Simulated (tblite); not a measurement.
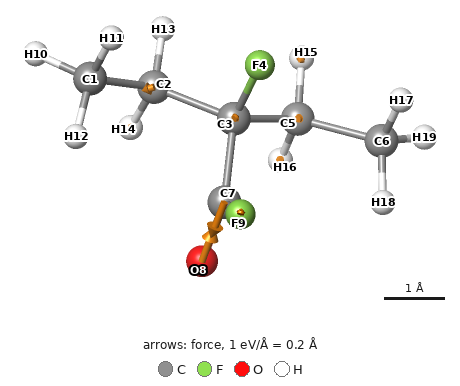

Starting geometry of C₆H₁₀F₂O with the computed forces as orange arrows. A ball-and-stick model, seen from a free direction.

Level of theory: GFN2-xTB geometry optimisation, gas phase (tblite 0.8.0). 

### What follows when this structure is relaxed?

It isn't relaxed: the largest force vector, on C7, is 3.63 eV/Å. The final displacements have little in common with the starting forces (cosine between the two patterns 0.16). F9 moves most after the best rigid fit: 0.23 Å. Largest moves by element: F 0.23 Å, H 0.13 Å, O 0.11 Å, C 0.08 Å. Some distances before and after: C7–O8 1.232 → 1.181 Å, C2–H14 1.105 → 1.090 Å, C2–C3 1.526 → 1.537 Å, C3–C5 1.547 → 1.537 Å. Among the angles between lasting bonds that change: C3–C7–F9 118.2° → 112.9°, O8–C7–F9 116.6° → 120.0°, C3–C5–H16 110.7° → 108.0°. After 56 geometry steps the energy has fallen by 17.7 kJ/mol. Cost: 0.36 s on 1 thread of Arm Neoverse V1 (shared host).
